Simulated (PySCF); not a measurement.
## C$_{5}$H$_{6}$Cl$_{3}$HfN: geometry relaxation

System: C$_{5}$H$_{6}$Cl$_{3}$HfN (Hf(C5H4NH2)Cl3), SMILES N[c-]12->[Hf+]345([Cl])([Cl])([Cl])<-[cH]([cH]->3[cH]->41)[cH]->52.
Method: PBE0-D3(BJ)/def2-SVP geometry optimisation, gas phase (PySCF 2.14.0).

It belongs to a series of runs on one base structure; here: ring: Cp to C5H4NH2.

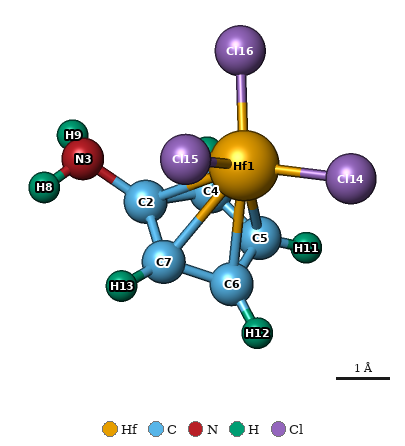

Figure 1. The input geometry (ball-and-stick view, seen at a tilt; atoms are numbered from 1 in the order of the input). Sticks mark near contacts. Bond lengths as drawn: Cl–Hf 2.18 to 2.34 Å, C–C 1.32 to 1.48 Å, C–H 1.07 to 1.16 Å, C–Hf 2.34 to 2.44 Å, C–N 1.44 Å and H–N 0.98 to 1.00 Å.

### Key numbers

```csv
quantity,value
outcome,converged
total energy,−1676.458444 hartree
dipole moment,5.91 D
point group,C1
hardware,"1 CPU thread, shared host"
wall time,12 min
peak memory,0.99 GiB
```

### The input
```
{"job": {"xc": "PBE0", "basis": "def2-SVP", "d3": "d3bj", "grid": 1, "maxiter": 30, "shake": 0.03, "kind": "geom"}, "charge": 0, "multiplicity": 1}
Hf     0.423720    -0.041320    -1.406540
C     -0.799880    -0.071050     0.687530
N     -2.233420    -0.157480     0.580310
C      0.227690    -1.140960     0.652450
C      1.440940    -0.632700     0.621380
C      1.341860     0.810170     0.653860
C      0.000070     1.140110     0.681000
H     -2.632200     0.671420     0.928460
H     -2.570700    -1.008630     0.980550
H     -0.142990    -2.197320     0.808910
H      2.332130    -1.194770     0.792230
H      2.194080     1.488220     0.803810
H     -0.515240     2.172150     0.780460
Cl     2.271700     0.065230    -2.553860
Cl    -0.709530     1.701710    -2.479440
Cl    -0.662570    -1.638720    -2.464690
```

The first line tells a small driver script what to run in PySCF; the rest is the geometry in Å.

Launched with:
```bash
OMP_NUM_THREADS=1 python <driver script> task.json out
```

### Output
```
step   0  E = -1676.39111755  max force = 0.151420
step   1  E = -1676.44813070  max force = 0.031473
step   2  E = -1676.45429461  max force = 0.015967
step   3  E = -1676.45740905  max force = 0.011810
step   4  E = -1676.45803656  max force = 0.007315
step   5  E = -1676.45831465  max force = 0.002552
step   6  E = -1676.45836816  max force = 0.001148
step   7  E = -1676.45839104  max force = 0.001035
step   8  E = -1676.45840379  max force = 0.000700
step   9  E = -1676.45841457  max force = 0.000722
step  10  E = -1676.45842614  max force = 0.000588
step  11  E = -1676.45843740  max force = 0.000499
step  12  E = -1676.45844431  max force = 0.000319
optimisation converged
```

### Trajectory as extended XYZ (Å, eV, eV/Å), 13 frames, from step=0 to step=12
```
16
Properties=species:S:1:pos:R:3:forces:R:3 step=0 energy=-45616.92582
Hf    0.4237   -0.0413   -1.4065   -1.9647   2.3702  -0.1400
C    -0.7999   -0.0711    0.6875    0.9197  -0.0707   0.4732
N    -2.2334   -0.1575    0.5803    3.6546  -0.6545  -0.7681
C     0.2277   -1.1410    0.6524   -7.7864  -2.5850   1.3569
C     1.4409   -0.6327    0.6214    3.8975   3.0218   1.3440
C     1.3419    0.8102    0.6539    1.7552  -0.8350   0.8057
C     0.0001    1.1401    0.6810   -3.5679   1.2484   0.7904
H    -2.6322    0.6714    0.9285   -1.0017   1.0733   0.5839
H    -2.5707   -1.0086    0.9806   -0.5405  -0.4315   0.3252
H    -0.1430   -2.1973    0.8089    0.9067   0.9448  -0.5595
H     2.3321   -1.1948    0.7922    0.8564  -0.3194  -0.3005
H     2.1941    1.4882    0.8038   -0.3054  -0.1752  -0.4347
H    -0.5152    2.1721    0.7805    1.2402  -1.6128  -0.4419
Cl    2.2717    0.0652   -2.5539    3.7700   0.1447  -1.8554
Cl   -0.7095    1.7017   -2.4794   -0.2902   0.7769   0.0775
Cl   -0.6626   -1.6387   -2.4647   -1.5434  -2.8961  -1.2567
16
Properties=species:S:1:pos:R:3:forces:R:3 step=1 energy=-45618.47723
Hf    0.4210   -0.0117   -1.4632   -0.1589   0.3369  -1.6121
C    -0.7994   -0.0573    0.7221    0.3301  -0.3360   0.0941
N    -2.1731   -0.1852    0.6028    0.4274   0.3044   0.2369
C     0.1323   -1.1494    0.6874   -1.6184   0.4058   0.2161
C     1.4190   -0.6035    0.6937    1.1835   0.5585   0.5907
C     1.3264    0.8203    0.7040    0.3591  -0.9877   0.3665
C    -0.0406    1.1508    0.7127   -0.9746  -0.2976  -0.0857
H    -2.6713    0.6373    0.9257   -0.2006  -0.1321  -0.0860
H    -2.5326   -1.0487    0.9940   -0.1547   0.0537  -0.0862
H    -0.2110   -2.1772    0.7853    0.3656  -0.1976  -0.2475
H     2.3401   -1.1674    0.8420    0.0351   0.0209  -0.3470
H     2.1704    1.4952    0.8225    0.0098   0.1046  -0.2811
H    -0.5038    2.1279    0.7763    0.1150   0.3212  -0.1885
Cl    2.5001    0.1072   -2.6364   -0.2417  -0.0456   0.4511
Cl   -0.7037    1.8209   -2.5124    0.2218  -0.2316   0.4629
Cl   -0.7081   -1.7933   -2.5902    0.3015   0.1222   0.5156
16
Properties=species:S:1:pos:R:3:forces:R:3 step=2 energy=-45618.64496
Hf    0.4311   -0.0049   -1.4596    0.1204   0.0481  -0.8211
C    -0.8125   -0.0645    0.7248    0.1495  -0.0552   0.0935
N    -2.1784   -0.1781    0.5859   -0.1197   0.0627   0.2569
C     0.1203   -1.1426    0.6968   -0.5274   0.0291   0.0929
C     1.4323   -0.6008    0.7154    0.0359   0.2494   0.3719
C     1.3129    0.8079    0.7202    0.1423  -0.2248   0.2716
C    -0.0681    1.1454    0.7088   -0.0972  -0.2508  -0.0860
H    -2.7170    0.6347    0.8718    0.0878  -0.0979  -0.1180
H    -2.5798   -1.0416    0.9357    0.0121   0.0214  -0.1267
H    -0.1860   -2.1835    0.7534    0.1849  -0.1796  -0.1551
H     2.3641   -1.1591    0.8195   -0.0789   0.0112  -0.2350
H     2.1503    1.4966    0.8037   -0.0090   0.1216  -0.2035
H    -0.5178    2.1337    0.7356    0.1131   0.1586  -0.1134
Cl    2.5451    0.1307   -2.5518   -0.1872  -0.0590   0.3177
Cl   -0.6831    1.8212   -2.4530   -0.0074   0.0852   0.1178
Cl   -0.6479   -1.8290   -2.5407    0.1810   0.0799   0.3364
16
Properties=species:S:1:pos:R:3:forces:R:3 step=3 energy=-45618.72970
Hf    0.4579    0.0036   -1.4482    0.1607   0.0992   0.0990
C    -0.8359   -0.0705    0.7210   -0.1380   0.1517  -0.0730
N    -2.1925   -0.1781    0.5471   -0.3853   0.0138   0.1558
C     0.0831   -1.1483    0.7042    0.6073   0.0970   0.0739
C     1.4056   -0.5886    0.7625   -0.2201  -0.3800   0.0204
C     1.2982    0.8084    0.7490   -0.3220   0.1347   0.1189
C    -0.0914    1.1411    0.6987    0.2303  -0.0377  -0.0558
H    -2.7570    0.6288    0.7852    0.1226   0.0284  -0.0683
H    -2.6296   -1.0470    0.8305    0.1230  -0.0191  -0.0851
H    -0.1692   -2.2087    0.6950    0.0052   0.0546  -0.0025
H     2.3382   -1.1472    0.8162   -0.0084  -0.0771  -0.0835
H     2.1275    1.5152    0.7785   -0.0446  -0.0032  -0.0583
H    -0.5095    2.1463    0.6696   -0.0117  -0.0297  -0.0062
Cl    2.6264    0.1356   -2.3800    0.0081  -0.0898   0.0783
Cl   -0.6345    1.8496   -2.4099   -0.0942   0.1593  -0.1105
Cl   -0.5518   -1.8742   -2.4529   -0.0330  -0.1021  -0.0032
16
Properties=species:S:1:pos:R:3:forces:R:3 step=4 energy=-45618.74678
Hf    0.4770    0.0004   -1.4391    0.0103   0.1991   0.1244
C    -0.8507   -0.0607    0.7122   -0.0969   0.0533  -0.1144
N    -2.2085   -0.1558    0.5236   -0.0803  -0.0533   0.1073
C     0.0705   -1.1425    0.7121    0.3762  -0.0146   0.0359
C     1.3961   -0.6019    0.7818   -0.3610  -0.0677  -0.0208
C     1.2870    0.7984    0.7659   -0.0909   0.1510   0.0263
C    -0.0965    1.1441    0.6914    0.2456  -0.0866  -0.0002
H    -2.7656    0.6584    0.7461    0.0550   0.0399  -0.0306
H    -2.6507   -1.0278    0.7839    0.0492  -0.0165  -0.0526
H    -0.1776   -2.2022    0.6922   -0.0700   0.0076   0.0157
H     2.3231   -1.1719    0.8223   -0.0244  -0.0283  -0.0300
H     2.1157    1.5050    0.7851    0.0005   0.0115  -0.0215
H    -0.5013    2.1538    0.6450   -0.0174  -0.0229   0.0157
Cl    2.6685    0.0952   -2.3064    0.0364  -0.0782   0.0144
Cl   -0.5968    1.8654   -2.4213    0.0030  -0.0170  -0.0345
Cl   -0.5246   -1.8919   -2.4282   -0.0353  -0.0773  -0.0352
16
Properties=species:S:1:pos:R:3:forces:R:3 step=5 energy=-45618.75435
Hf    0.4942   -0.0060   -1.4294   -0.0556   0.1312   0.0755
C    -0.8615   -0.0435    0.7011   -0.0277  -0.0022  -0.0954
N    -2.2184   -0.1269    0.5013    0.0810  -0.0138   0.0684
C     0.0499   -1.1356    0.7200    0.0964  -0.0388   0.0232
C     1.3737   -0.6122    0.7997   -0.0796   0.0374  -0.0117
C     1.2858    0.7924    0.7784    0.0193  -0.0071  -0.0206
C    -0.0889    1.1503    0.6850    0.0255   0.0039   0.0082
H    -2.7657    0.6962    0.7105   -0.0190   0.0142  -0.0112
H    -2.6646   -1.0017    0.7402   -0.0166   0.0012  -0.0274
H    -0.2121   -2.1918    0.6997   -0.0557  -0.0011   0.0146
H     2.2900   -1.1996    0.8365   -0.0036   0.0003   0.0048
H     2.1214    1.4910    0.7920    0.0105  -0.0093   0.0033
H    -0.4810    2.1644    0.6290   -0.0218  -0.0095   0.0148
Cl    2.7047    0.0245   -2.2466    0.0356  -0.0338  -0.0301
Cl   -0.5418    1.8681   -2.4428    0.0129  -0.0592   0.0075
Cl   -0.5202   -1.9036   -2.4084   -0.0016  -0.0133  -0.0240
16
Properties=species:S:1:pos:R:3:forces:R:3 step=6 energy=-45618.75580
Hf    0.4958   -0.0060   -1.4265   -0.0238   0.0590   0.0152
C    -0.8610   -0.0382    0.6991    0.0038  -0.0215  -0.0492
N    -2.2172   -0.1164    0.4990    0.0559   0.0078   0.0577
C     0.0461   -1.1347    0.7224   -0.0368  -0.0282   0.0107
C     1.3692   -0.6163    0.8018    0.0285   0.0307   0.0115
C     1.2891    0.7891    0.7801    0.0344  -0.0332  -0.0138
C    -0.0832    1.1524    0.6864   -0.0312   0.0127  -0.0005
H    -2.7627    0.7089    0.7050   -0.0168  -0.0026  -0.0143
H    -2.6682   -0.9915    0.7273   -0.0156   0.0025  -0.0230
H    -0.2271   -2.1885    0.7064   -0.0192   0.0047   0.0032
H     2.2823   -1.2087    0.8397    0.0033   0.0059   0.0036
H     2.1289    1.4827    0.7949    0.0093  -0.0085   0.0020
H    -0.4747    2.1668    0.6334   -0.0073  -0.0017   0.0047
Cl    2.7075    0.0014   -2.2471    0.0071  -0.0124  -0.0103
Cl   -0.5320    1.8653   -2.4467   -0.0037  -0.0253   0.0043
Cl   -0.5270   -1.9003   -2.4087    0.0121   0.0101  -0.0019
16
Properties=species:S:1:pos:R:3:forces:R:3 step=7 energy=-45618.75642
Hf    0.4968   -0.0024   -1.4234    0.0071   0.0107  -0.0059
C    -0.8604   -0.0360    0.6982    0.0105  -0.0080  -0.0099
N    -2.2155   -0.1092    0.4969    0.0009   0.0136   0.0469
C     0.0426   -1.1356    0.7234   -0.0532  -0.0111  -0.0008
C     1.3667   -0.6209    0.8042    0.0502  -0.0043   0.0125
C     1.2925    0.7843    0.7833    0.0075  -0.0157  -0.0034
C    -0.0793    1.1525    0.6899   -0.0219   0.0050  -0.0078
H    -2.7622    0.7167    0.6975   -0.0007  -0.0056  -0.0166
H    -2.6731   -0.9849    0.7088   -0.0003  -0.0017  -0.0194
H    -0.2384   -2.1874    0.7075    0.0024   0.0008  -0.0020
H     2.2781   -1.2160    0.8413    0.0039   0.0032   0.0038
H     2.1356    1.4739    0.7988    0.0041  -0.0070   0.0045
H    -0.4699    2.1674    0.6400    0.0015   0.0021  -0.0007
Cl    2.7094   -0.0104   -2.2458   -0.0078   0.0052  -0.0006
Cl   -0.5284    1.8672   -2.4444   -0.0136   0.0024  -0.0055
Cl   -0.5288   -1.8932   -2.4096    0.0093   0.0103   0.0048
16
Properties=species:S:1:pos:R:3:forces:R:3 step=8 energy=-45618.75677
Hf    0.4977    0.0041   -1.4208    0.0222  -0.0125  -0.0116
C    -0.8598   -0.0363    0.6981   -0.0007   0.0016   0.0114
N    -2.2140   -0.1052    0.4957   -0.0308   0.0087   0.0360
C     0.0400   -1.1383    0.7224   -0.0324   0.0049  -0.0090
C     1.3658   -0.6263    0.8060    0.0267  -0.0215   0.0033
C     1.2948    0.7787    0.7882   -0.0076   0.0033   0.0045
C    -0.0767    1.1510    0.6951    0.0018  -0.0056  -0.0095
H    -2.7627    0.7207    0.6899    0.0108  -0.0024  -0.0155
H    -2.6769   -0.9822    0.6885    0.0108  -0.0048  -0.0150
H    -0.2457   -2.1888    0.7036    0.0130  -0.0004  -0.0043
H     2.2764   -1.2227    0.8416    0.0011  -0.0010   0.0034
H     2.1404    1.4652    0.8061   -0.0002  -0.0035   0.0064
H    -0.4663    2.1664    0.6489    0.0074   0.0018  -0.0025
Cl    2.7101   -0.0104   -2.2449   -0.0121   0.0154   0.0043
Cl   -0.5298    1.8734   -2.4390   -0.0119   0.0119  -0.0091
Cl   -0.5276   -1.8832   -2.4130    0.0019   0.0041   0.0071
16
Properties=species:S:1:pos:R:3:forces:R:3 step=9 energy=-45618.75706
Hf    0.4993    0.0138   -1.4178    0.0256  -0.0248  -0.0064
C    -0.8598   -0.0382    0.6984   -0.0147   0.0101   0.0178
N    -2.2131   -0.1025    0.4943   -0.0371   0.0001   0.0241
C     0.0369   -1.1424    0.7188    0.0021   0.0163  -0.0129
C     1.3645   -0.6339    0.8077   -0.0082  -0.0248  -0.0099
C     1.2966    0.7712    0.7962   -0.0142   0.0134   0.0076
C    -0.0744    1.1476    0.7025    0.0202  -0.0110  -0.0066
H    -2.7639    0.7236    0.6800    0.0144   0.0027  -0.0113
H    -2.6808   -0.9817    0.6623    0.0141  -0.0058  -0.0091
H    -0.2518   -2.1919    0.6940    0.0144  -0.0033  -0.0045
H     2.2744   -1.2316    0.8410   -0.0028  -0.0056   0.0032
H     2.1445    1.4547    0.8189   -0.0037   0.0010   0.0076
H    -0.4618    2.1640    0.6611    0.0088   0.0028  -0.0015
Cl    2.7116   -0.0011   -2.2418   -0.0080   0.0205   0.0038
Cl   -0.5325    1.8840   -2.4309   -0.0047   0.0121  -0.0086
Cl   -0.5241   -1.8694   -2.4181   -0.0063  -0.0037   0.0066
16
Properties=species:S:1:pos:R:3:forces:R:3 step=10 energy=-45618.75738
Hf    0.5017    0.0245   -1.4150    0.0200  -0.0270   0.0027
C    -0.8607   -0.0408    0.6986   -0.0206   0.0113   0.0090
N    -2.2131   -0.1008    0.4931   -0.0219  -0.0056   0.0150
C     0.0335   -1.1471    0.7131    0.0246   0.0173  -0.0107
C     1.3626   -0.6425    0.8084   -0.0302  -0.0134  -0.0182
C     1.2978    0.7626    0.8059   -0.0081   0.0108   0.0043
C    -0.0721    1.1432    0.7107    0.0202  -0.0070  -0.0003
H    -2.7651    0.7260    0.6694    0.0095   0.0058  -0.0063
H    -2.6840   -0.9825    0.6355    0.0091  -0.0037  -0.0036
H    -0.2565   -2.1959    0.6802    0.0084  -0.0026  -0.0032
H     2.2712   -1.2422    0.8397   -0.0053  -0.0075   0.0025
H     2.1476    1.4435    0.8355   -0.0051   0.0044   0.0065
H    -0.4566    2.1609    0.6746    0.0072   0.0010   0.0015
Cl    2.7140    0.0153   -2.2375   -0.0004   0.0181   0.0008
Cl   -0.5343    1.8966   -2.4223    0.0030   0.0061  -0.0042
Cl   -0.5203   -1.8548   -2.4236   -0.0103  -0.0081   0.0044
16
Properties=species:S:1:pos:R:3:forces:R:3 step=11 energy=-45618.75769
Hf    0.5043    0.0313   -1.4132    0.0115  -0.0223   0.0076
C    -0.8620   -0.0423    0.6985   -0.0156   0.0066  -0.0044
N    -2.2140   -0.0989    0.4925    0.0006  -0.0054   0.0108
C     0.0302   -1.1504    0.7077    0.0215   0.0094  -0.0044
C     1.3602   -0.6496    0.8082   -0.0256   0.0018  -0.0156
C     1.2985    0.7558    0.8134    0.0011   0.0006  -0.0024
C    -0.0702    1.1397    0.7166    0.0063   0.0018   0.0048
H    -2.7658    0.7292    0.6611    0.0019   0.0049  -0.0032
H    -2.6866   -0.9820    0.6171    0.0011  -0.0001  -0.0006
H    -0.2601   -2.1988    0.6682   -0.0003  -0.0011  -0.0015
H     2.2671   -1.2519    0.8386   -0.0046  -0.0057   0.0015
H     2.1494    1.4349    0.8496   -0.0039   0.0045   0.0035
H    -0.4514    2.1588    0.6847    0.0031   0.0011   0.0038
Cl    2.7171    0.0298   -2.2332    0.0047   0.0105  -0.0024
Cl   -0.5325    1.9059   -2.4168    0.0055  -0.0004   0.0012
Cl   -0.5184   -1.8454   -2.4266   -0.0074  -0.0063   0.0014
16
Properties=species:S:1:pos:R:3:forces:R:3 step=12 energy=-45618.75788
Hf    0.5064    0.0323   -1.4126    0.0076  -0.0164   0.0058
C    -0.8631   -0.0418    0.6981   -0.0062   0.0009  -0.0107
N    -2.2149   -0.0961    0.4925    0.0100  -0.0020   0.0091
C     0.0276   -1.1514    0.7050    0.0048   0.0015   0.0006
C     1.3580   -0.6534    0.8078   -0.0087   0.0096  -0.0073
C     1.2989    0.7521    0.8165    0.0057  -0.0055  -0.0063
C    -0.0687    1.1384    0.7187   -0.0052   0.0081   0.0056
H    -2.7656    0.7335    0.6566   -0.0024   0.0022  -0.0023
H    -2.6890   -0.9793    0.6107   -0.0034   0.0022   0.0001
H    -0.2633   -2.1995    0.6627   -0.0050   0.0006  -0.0003
H     2.2632   -1.2583    0.8385   -0.0019  -0.0024   0.0005
H     2.1504    1.4303    0.8562   -0.0013   0.0022   0.0007
H    -0.4475    2.1586    0.6888    0.0009   0.0000   0.0038
Cl    2.7199    0.0354   -2.2308    0.0041   0.0037  -0.0030
Cl   -0.5281    1.9086   -2.4156    0.0026  -0.0029   0.0042
Cl   -0.5186   -1.8433   -2.4268   -0.0015  -0.0018  -0.0007
```

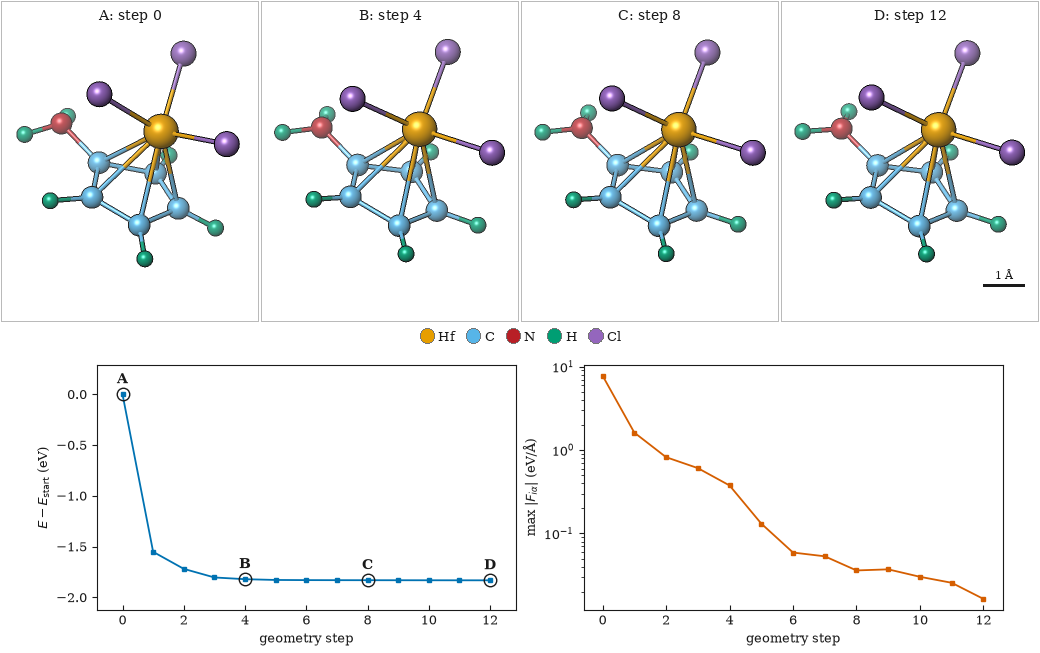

Figure 2. Frames of the relaxation (ball-and-stick view, seen at a tilt) above the curves, on which the letters mark them (steps are counted from 0).

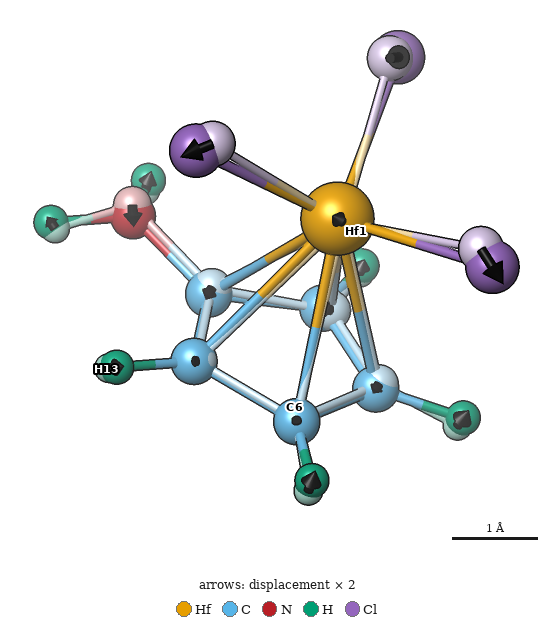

Figure 3. Start (faint) and end (solid) with the displacements as black arrows, magnified 2 times (ball-and-stick view, seen at a tilt). The two geometries are laid on each other by the best rigid fit. The largest move after the best rigid fit is that of Cl16, 0.27 Å. By element the largest moves are Cl 0.27 Å, H 0.16 Å, N 0.13 Å, C 0.12 Å, Hf 0.10 Å. Among the contacts that change: Hf1–Cl14 2.178 → 2.360 Å, Hf1–Cl16 2.203 → 2.366 Å, Hf1–C5 2.345 → 2.475 Å, Hf1–C4 2.342 → 2.473 Å. Among the angles that change: Hf1–C6–H12 129.0° → 117.7°, C2–N3–H8 109.1° → 118.8°, C2–C4–H10 116.3° → 125.7°. After 12 geometry steps the energy has fallen by 1.832 eV. Largest force component: 7.8 eV/Å at the start, 0.016 eV/Å at the end. (Atoms are counted from 1 in the order of the input.)

Hardware used: one thread of Arm Neoverse N1. The machine was shared with other jobs.
